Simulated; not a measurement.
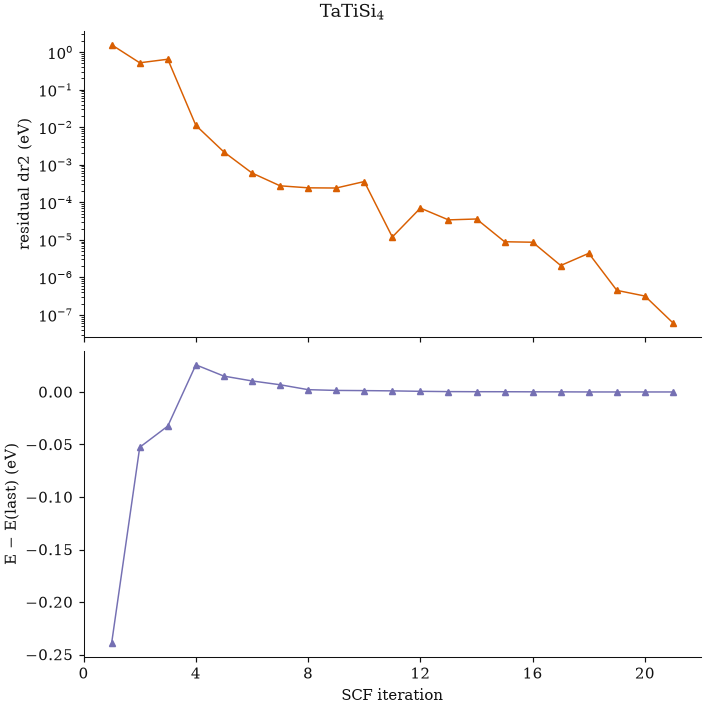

The plot shows the SCF iterations of a calculation: density residual dr2, Harris–Foulkes energy less its last value.

TaTiSi$_{4}$ (6 atoms in the cell), run with an electronic-structure code.

```
crystal:
  lattice:
    - [0.0, 4.1638892, 4.3177062]
    - [2.4064891, 0.0, 4.3177062]
    - [2.4064891, 4.1638892, 0.0]
  atoms:
    - { symbol: Ti, position: [0.75, 0.75, 0.75] }
    - { symbol: Ta, position: [0.5, 0.5, 0.5] }
    - { symbol: Si, position: [0.095849, 0.404151, 0.095849] }
    - { symbol: Si, position: [0.404151, 0.095849, 0.404151] }
    - { symbol: Si, position: [0.160721, 0.839279, 0.160721] }
    - { symbol: Si, position: [0.839279, 0.160721, 0.839279] }
basis:
  ecutwfc: "700 eV"
kpoints:
  mp_grid: { grid: [10, 10, 10] }
hamiltonian:
  xc: pbe
  hubbard: { sites: [{ species: Ti, l: d, u_eff: 8.0 }], double_counting: amf }
scf:
  occupations: { method: gaussian, width: 0.1 }
output:
  forces: true
  eigenvalues: true
  stress: true
```

Launched with:
```bash
dft run input.yaml --threads 4 --pin off --max-ram 8192MiB --backend cpu --events-out ev --progress --plain --runs-dir out
```

Question: Did the calculation converge?

Answer: The run converged; it took 21 iterations. The residual falls unevenly and jumps up by a factor of two or more twice on the way down.

Question: What is the residual at the start and at the end?

Answer: It starts near 2 and ends near 6 × 10⁻⁸ eV.

Run time: the run behind this (6 atoms in its input) took 50 s on 4 threads of Arm Neoverse V1, with a peak memory of 1.5 GiB. The host was shared, so the time is rough. The program was a development build.
